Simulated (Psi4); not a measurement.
**ZnF2: excited-state calculation**

The run: excited-state calculation of ZnF2, SMILES [F][Zn][F]. Method and program: TDDFT (BLYP)/cc-pVTZ, RKS (Psi4 1.11).

The geometry comes from this level: GFN1-xTB.

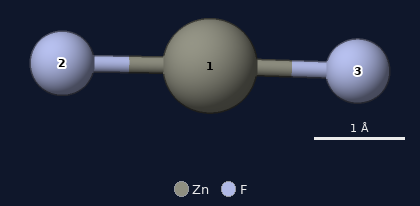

Fig. 1: The input geometry (ball-and-stick view, seen at a tilt; atoms are numbered from 1 in the order of the input). Sticks mark near contacts. Bond lengths as drawn: F–Zn 1.66 Å.

Results in brief:

| quantity | value |
| --- | --- |
| outcome | converged |
| total energy | −1979.333668 hartree |
| basis functions | 128 |
| HOMO | −8.28 eV |
| LUMO | −2.36 eV |
| dipole moment | 0.06 D |
| lowest excitation | 6.04 eV |
| hardware | 1 thread of AMD EPYC 7571, 12 GiB of memory available, shared host |
| wall time | 83 s |
| peak memory | 0.94 GiB |

Remarks:

Settings chosen away from the usual ones: soscf set to true.

Input (run.py):
```python
import psi4

psi4.set_memory('1600 MB')
psi4.set_num_threads(1)
psi4.core.set_output_file('output.dat', False)

mol = psi4.geometry("""
Zn    -0.009230    -0.005300    -0.000580
F     -0.012290    -0.018300     1.657000
F      0.021520     0.023590    -1.656420
symmetry c1
no_reorient
no_com
""")

options = {'basis': 'cc-pVTZ', 'reference': 'rks', 'scf_type': 'mem_df', 'tdscf_states': 3, 'tdscf_tda': False, 'soscf': True}
psi4.set_options(options)

e_tot = psi4.energy('td-blyp', molecule=mol)
print(f'td-blyp energy: {e_tot:.10f} Eh')
for k, v in sorted(psi4.core.scalar_variables().items()):
    print(f'{k:45s} {v:18.10f}')
```

Run as:
```bash
python run.py
```

Log:
```
=> Loading Basis Set <=

    Name: CC-PVTZ
    Role: ORBITAL
    Keyword: BASIS

         ---------------------------------------------------------
                                   SCF
                              RKS Reference
                        1 Threads,   1525 MiB Core
         ---------------------------------------------------------

  ==> Geometry <==

    Molecular point group: c1
    Full point group: C1

    Geometry (in Angstrom), charge = 0, multiplicity = 1:

       Center              X                  Y                   Z               Mass
    ------------   -----------------  -----------------  -----------------  -----------------
         ZN          -0.009230000000    -0.005300000000    -0.000580000000    63.929142010000
         F           -0.012290000000    -0.018300000000     1.657000000000    18.998403162730
         F            0.021520000000     0.023590000000    -1.656420000000    18.998403162730

  Running in c1 symmetry.

  Rotational constants: A =   2023.96971  B =      0.16160  C =      0.16159 [cm^-1]
  Rotational constants: A = 60677085.52826  B =   4844.65042  C =   4844.26364 [MHz]
  Nuclear repulsion =  185.387666656451131

  Charge       = 0
  Multiplicity = 1
  Electrons    = 48
  Nalpha       = 24
  Nbeta        = 24

  ==> Algorithm <==

  SCF Algorithm Type is MEM_DF.
  DIIS enabled.
  MOM disabled.
  Fractional occupation disabled.
  Guess Type is SAD.
  Energy threshold   = 1.00e-06
  Density threshold  = 1.00e-06
  Integral threshold = 1.00e-12

  ==> Primary Basis <==

  Basis Set: CC-PVTZ
    Blend: CC-PVTZ
    Number of shells: 40
    Number of basis functions: 128
    Number of Cartesian functions: 154
    Spherical Harmonics?: true
    Max angular momentum: 4

  ==> DFT Potential <==

   => LibXC <=

    Version 7.1.2

   => Composite Functional: BLYP <=

    BLYP GGA Exchange-Correlation Functional

    Deriv               =              1
    GGA                 =           TRUE
    Meta                =          FALSE

    Exchange Hybrid     =          FALSE
    MP2 Hybrid          =          FALSE

   => Exchange Functionals <=

    1.0000     XC_GGA_X_B88

   => Correlation Functionals <=

    1.0000     XC_GGA_C_LYP

   => LibXC Density Thresholds  <==

    XC_GGA_C_LYP:  1.00E-14
    XC_GGA_X_B88:  1.00E-15

   => Molecular Quadrature <=

    Radial Scheme          =       TREUTLER
    Pruning Scheme         =           NONE
    Nuclear Scheme         =       TREUTLER

    Blocking Scheme        =         OCTREE
    BS radius alpha        =              1
    Pruning alpha          =              1
    Radial Points          =             75
    Spherical Points       =            302
    Total Points           =          65864
    Total Blocks           =            568
    Max Points             =            256
    Max Functions          =            128
    Weights Tolerance      =       1.00E-15

   => Loading Basis Set <=

    Name: (CC-PVTZ AUX)
    Role: JKFIT
    Keyword: DF_BASIS_SCF

  ==> Integral Setup <==

  DFHelper Memory: AOs need 0.056 GiB; user supplied 0.936 GiB.
  SCF_SUBTYPE=INCORE selected. In-core MEM_DF algorithm will be used.
  Using in-core AOs.

  ==> MemDFJK: Density-Fitted J/K Matrices <==

    J tasked:                   Yes
    K tasked:                    No
    wK tasked:                   No
    Memory [MiB]:               958
    Algorithm:                 Core
    Schwarz Cutoff:           1E-12
    Mask sparsity (%):       3.4302
    Fitting Condition:        1E-10

   => Auxiliary Basis Set <=

  Basis Set: (CC-PVTZ AUX)
    Blend: CC-PVTZ-JKFIT + DEF2-UNIVERSAL-JKFIT
    Number of shells: 108
    Number of basis functions: 422
    Number of Cartesian functions: 569
    Spherical Harmonics?: true
    Max angular momentum: 6

  Cached 100.0% of DFT collocation blocks in 0.182 [GiB].

  Minimum eigenvalue in the overlap matrix is 4.7533160348E-04.
  Reciprocal condition number of the overlap matrix is 1.2212124604E-04.
    Using symmetric orthogonalization.

  ==> Pre-Iterations <==

  SCF Guess: Superposition of Atomic Densities via on-the-fly atomic UHF (no occupation information).

   -------------------------
    Irrep   Nso     Nmo
   -------------------------
     A        128     128
   -------------------------
    Total     128     128
   -------------------------

  ==> Iterations <==

                           Total Energy        Delta E     RMS |[F,P]|

   @DF-RKS iter SAD: -1976.62773428582523   -1.97663e+03   0.00000e+00
   @DF-RKS iter   1: -1976.56771170319507    6.00226e-02   3.59981e-02 ADIIS/DIIS
   @DF-RKS iter   2: -1931.99916385686811    4.45685e+01   7.85587e-02 ADIIS/DIIS
   @DF-RKS iter   3: -1978.68518606327370   -4.66860e+01   1.96932e-02 ADIIS/DIIS
   @DF-RKS iter   4: -1979.26744935049055   -5.82263e-01   3.40866e-03 ADIIS/DIIS
   @DF-RKS iter   5: -1979.28334708403327   -1.58977e-02   3.37737e-03 SOKS, nmicro=5
   @DF-RKS iter   6: -1979.33353126211273   -5.01842e-02   8.89222e-05 SOKS, nmicro=5
   @DF-RKS iter   7: -1979.33366822822313   -1.36966e-04   1.68082e-06 SOKS, nmicro=5
   @DF-RKS iter   8: -1979.33366824718451   -1.89614e-08   4.43067e-08 SOKS, nmicro=conv
  Energy and wave function converged.

  ==> Post-Iterations <==

   Electrons on quadrature grid:
      Ntotal   =   48.0000346128 ; deviation = 3.461e-05

    Orbital Energies [Eh]
    ---------------------

    Doubly Occupied:

       1A   -345.830169     2A    -41.691893     3A    -36.767936
       4A    -36.767935     5A    -36.764689     6A    -24.249572
       7A    -24.249386     8A     -4.659288     9A     -3.096141
      10A     -3.096139    11A     -3.093240    12A     -1.040619
      13A     -1.026761    14A     -0.499432    15A     -0.475718
      16A     -0.475710    17A     -0.459697    18A     -0.459697
      19A     -0.366791    20A     -0.347433    21A     -0.340439
      22A     -0.340400    23A     -0.304442    24A     -0.304436

    Virtual:

      25A     -0.086845    26A     -0.021658    27A     -0.021618
      28A      0.049308    29A      0.077129    30A      0.139961
      31A      0.139990    32A      0.311032    33A      0.468464
      34A      0.468465    35A      0.488464    36A      0.561328
      37A      0.561421    38A      0.638767    39A      0.795199
      40A      0.795220    41A      0.801093    42A      0.822085
      43A      0.822144    44A      0.832763    45A      0.832780
      46A      0.868201    47A      1.038696    48A      1.588432
      49A      1.687515    50A      1.893099    51A      1.893104
      52A      1.898849    53A      1.898990    54A      1.927024
      55A      1.927028    56A      2.201762    57A      2.201798
      58A      2.308416    59A      2.405858    60A      2.454752
      61A      2.454753    62A      2.559011    63A      2.559713
      64A      3.222579    65A      3.836928    66A      3.836928
      67A      3.843153    68A      3.843154    69A      3.932266
      70A      3.932372    71A      3.934977    72A      4.110316
      73A      4.110384    74A      4.166136    75A      4.243957
      76A      4.436567    77A      4.436567    78A      4.498724
      79A      4.498740    80A      4.974345    81A      5.093624
      82A      6.747716    83A      6.747872    84A      6.754128
      85A      6.754284    86A      6.760809    87A      6.760817
      88A      6.769162    89A      6.769181    90A      6.769442
      91A      6.769461    92A      6.789193    93A      6.789208
      94A      6.883199    95A      6.886497    96A      8.116160
      97A      8.116980    98A      8.134530    99A      8.135351
     100A      8.199886   101A      8.200003   102A      8.320207
     103A      8.320215   104A      8.447546   105A      8.609572
     106A      9.751217   107A      9.751217   108A      9.940561
     109A      9.940805   110A     10.701226   111A     10.748345
     112A     10.979248   113A     15.054827   114A     15.054827
     115A     15.061398   116A     15.061408   117A     15.123862
     118A     15.124143   119A     15.420944   120A     15.795452
     121A     15.795483   122A     15.798238   123A     15.798239
     124A     15.798939   125A     15.798942   126A     15.803387
     127A     15.803420   128A     15.836647

    Final Occupation by Irrep:
              A
    DOCC [    24 ]
    NA   [    24 ]
    NB   [    24 ]

  @DF-RKS Final Energy: -1979.33366824718451

   => Energetics <=

    Nuclear Repulsion Energy =            185.3876666564511311
    One-Electron Energy =               -3130.8147682262861053
    Two-Electron Energy =                1058.3114011591085273
    DFT Exchange-Correlation Energy =     -92.2179678364580724
    Empirical Dispersion Energy =           0.0000000000000000
    VV10 Nonlocal Energy =                  0.0000000000000000
    Total Energy =                      -1979.3336682471845052

Computation Completed

Properties will be evaluated at   0.000000,   0.000000,   0.000000 [a0]

Properties computed using the SCF density matrix

 Multipole Moments:

 ------------------------------------------------------------------------------------
     Multipole            Electronic (a.u.)      Nuclear  (a.u.)        Total (a.u.)
 ------------------------------------------------------------------------------------

 L = 1.  Multiply by 2.5417464519 to convert [e a0] to [Debye]
 Dipole X            :          0.3450560           -0.3662856           -0.0212296
 Dipole Y            :          0.1983195           -0.2104966           -0.0121771
 Dipole Z            :          0.0208587           -0.0230169           -0.0021581
 Magnitude           :                                                    0.0245690

 ------------------------------------------------------------------------------------

	total time  =         46 seconds =       0.77 minutes

******************************************************************************************
**********                               WARNING                                **********
**********       The names of excited state variables changed between 1.5       **********
**********     and 1.6. For a quick solution, remove the symmetry specifier     **********
**********   from the variable name. For full details, see 'Notes on Psivars'   **********
**********                        in the documentation.                         **********
******************************************************************************************

         ---------------------------------------------------------
                         TDSCF excitation energies
         ---------------------------------------------------------

  ==> Options <==

     Residual threshold  : 1.0000e-04
     Initial guess       : denominators
     Reference           : RHF
     Solver type         : RPA (Hamiltonian)

  ==> Requested Excitations <==

      3 singlet states with A symmetry

  ==> Seeking the lowest 3 singlet states with A symmetry

                        Generalized Hamiltonian Solver

  ==> Options <==

    Max number of iterations        = 60
    Eigenvector tolerance           = 1.0000e-04
    Max number of expansion vectors = 600

  => Iterations <=
                              Max[D[value]]     Max[|R|]   # vectors
  HamiltonianSolver iter   1:   2.62817e-01  1.19690e-01     12
  HamiltonianSolver iter   2:   2.34615e-03  7.72685e-02     15
  HamiltonianSolver iter   3:   2.79675e-04  3.18005e-02     21
  HamiltonianSolver iter   4:   5.42321e-05  1.24749e-02     27
  HamiltonianSolver iter   5:   9.46547e-06  4.61155e-03     33
  HamiltonianSolver iter   6:   1.27180e-06  1.99982e-03     39
  HamiltonianSolver iter   7:   1.38181e-07  1.35518e-03     45
  HamiltonianSolver iter   8:   1.04270e-07  4.09527e-04     47
  HamiltonianSolver iter   9:   9.84611e-09  1.06636e-04     49
  HamiltonianSolver iter  10:   1.04693e-09  8.88063e-05     51      Converged

******************************************************************************************
**********                               WARNING                                **********
**********  Length-gauge rotatory strengths are **NOT** gauge-origin invariant  **********
******************************************************************************************

                                    Excitation Energy         Total Energy        Oscillator Strength             Rotatory Strength
     #   Sym: GS->ES (Trans)        au              eV              au          au (length)    au (velocity)    au (length)    au (velocity)
    ---- -------------------- --------------- --------------- --------------- --------------- --------------- --------------- ---------------
     1        A->A (1 A)       0.22208         6.04318        -1979.11159      0.0000          0.0000         -0.0000         -0.0000
     2        A->A (1 A)       0.22209         6.04326        -1979.11158      0.0000          0.0000          0.0000         -0.0000
     3        A->A (1 A)       0.26013         7.07839        -1979.07354      0.0461          0.0454         -0.0000         -0.0000

Contributing excitations and de-excitations
Only contributions with abs(coeff) > 1.00e-01 will be printed:

Excited State    1 (1 A):   0.22208 au   205.16 nm f = 0.0000
  Sums of squares: Xssq =  1.000232e+00; Yssq =  2.319987e-04; Xssq - Yssq =  1.000000e+00
     24a  ->  25a     0.999827 (99.965%)

Excited State    2 (1 A):   0.22209 au   205.16 nm f = 0.0000
  Sums of squares: Xssq =  1.000232e+00; Yssq =  2.316208e-04; Xssq - Yssq =  1.000000e+00
     23a  ->  25a     0.999833 (99.967%)

Excited State    3 (1 A):   0.26013 au   175.16 nm f = 0.0461
  Sums of squares: Xssq =  1.000495e+00; Yssq =  4.949070e-04; Xssq - Yssq =  1.000000e+00
     21a  ->  25a    -0.995544 (99.111%)

******************************************************************************************
**********                               WARNING                                **********
**********       The names of excited state variables changed between 1.5       **********
**********     and 1.6. For a quick solution, remove the symmetry specifier     **********
**********   from the variable name. For full details, see 'Notes on Psivars'   **********
**********                        in the documentation.                         **********
******************************************************************************************
```

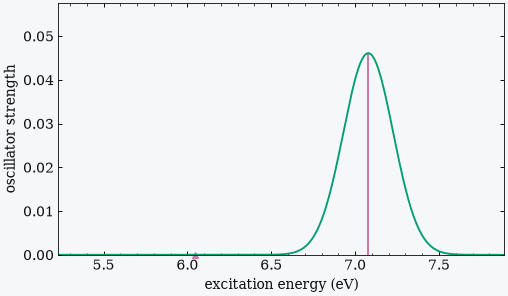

Fig. 2: Computed excitations as sticks (degenerate states added up, dark ones marked on the axis), with a Gaussian envelope of 0.35 eV full width at half maximum, scaled to the tallest. Of the 3 states the lowest lies at 6.04 eV (f = 0.000); the strongest line is at 7.08 eV, or 175 nm (f = 0.046).

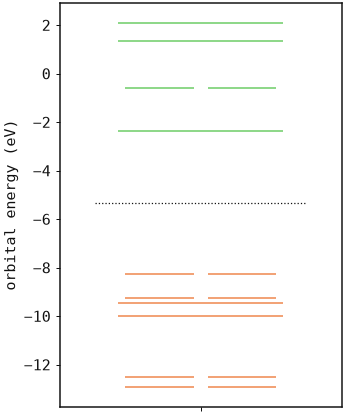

Fig. 3: Orbital energies near the frontier; the dotted line parts filled from empty levels, and levels within 0.02 eV of each other stand side by side. Highest filled −8.28 eV, lowest empty −2.36 eV, 5.92 eV apart.
